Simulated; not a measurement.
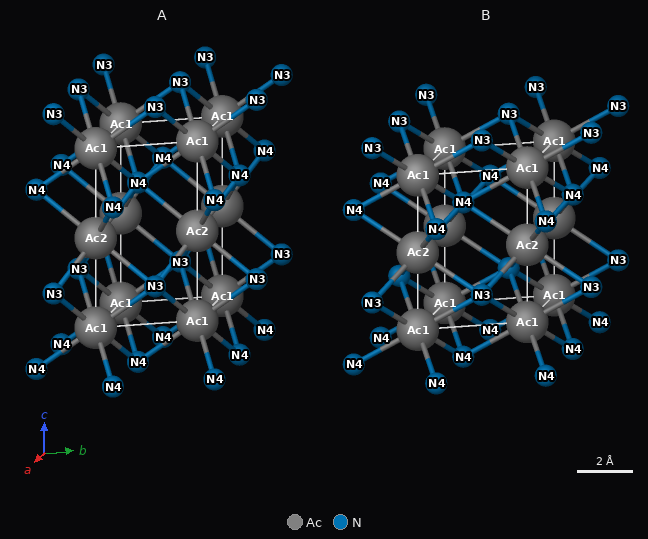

Two geometries of crystalline AcN (built on the NiAs type) (coarse preliminary run), drawn at one scale. One is the start of a relaxation, the other its converged end. A ball-and-stick model of the cell of the calculation, seen from a free direction.

The calculation used DFT LDA, scalar-relativistic, plane waves, PAW. Settings: plane-wave cutoff 600 eV; k-point mesh 6 × 6 × 4; occupations gaussian; smearing width 0.05 eV; no spin polarisation; cell relaxed at fixed volume; force threshold 0.04 eV/Å; at most 40 steps.

**Which one is relaxed?**

Structure A is the relaxed one. The energy falls by 2.133 eV per cell of the calculation in 4 accepted moves (5 points after the start). All forces vanish by symmetry, so only the cell relaxes. The pressure goes from −7.72 to −9.45 GPa. The SCF was repeated once at an unchanged geometry on a basis and grid sized afresh for the cell, which shifted the energy by 0.7 meV per cell of the calculation at most. No atom moves by more than 0.005 Å relative to the cell. The drawn cell changes at constant volume: a = b 4.164 → 3.863 Å (−7.2 %), c 5.803 → 6.743 Å (+16.2 %). Among the contacts that change: Ac1–Ac2 2.902 → 3.372 Å, Ac1–N3 2.808 → 2.796 Å. Bond angles that change, for instance: Ac1–N3–Ac2 62.2° → 74.2°, N3–Ac1–N4 84.3° → 92.6°, Ac1–N3–Ac1 95.7° → 87.4°. The space group stays P6_3/mmc (No. 194).

Run time: the LDA fixed-volume relaxation behind this (4 atoms in its input) took 22 s of wall time on 4 threads (processor not recorded). The program was a development build.
